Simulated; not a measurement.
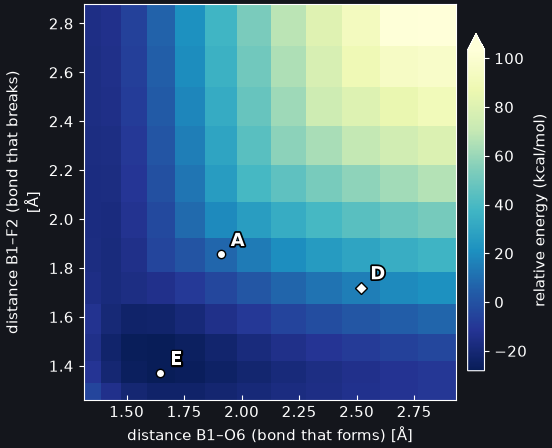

The reacting system BFH₆O₂ (fragments BFH₂ + H₂O + H₂O where the first distance is long, BH₃O + FH + H₂O where the second is long). Coordinates scanned: (1) distance B1–O6 (bond that forms); (2) distance B1–F2 (bond that breaks). Relaxed at each point: all other coordinates. Grid: 12 × 12 points. Points are written as (first, second). All energies are given in kcal/mol relative to a guessed transition structure relaxed with its forming and breaking bonds held. Energies and slopes of some neighbouring points disagree (a jump in structure or state, or too coarse a mesh). The reference is spin-restricted, so regions where a bond is pulled apart into radicals lie too high. These are results of RKS PBE0-D4/def2-SVP, not measurements.

The picture shows one coloured cell a grid point, one colour for all values above the top of the scale, lettered points.

Rank the lettered points by energy, lowest first.

E (−28 kcal/mol), A (8 kcal/mol), D (15 kcal/mol).

Run time: the run behind this (10 atoms in its input) took 27 min (wall time) on one thread of Intel Xeon 6975P-C (Granite Rapids). The host was shared, so the time is rough. The program was a development build.
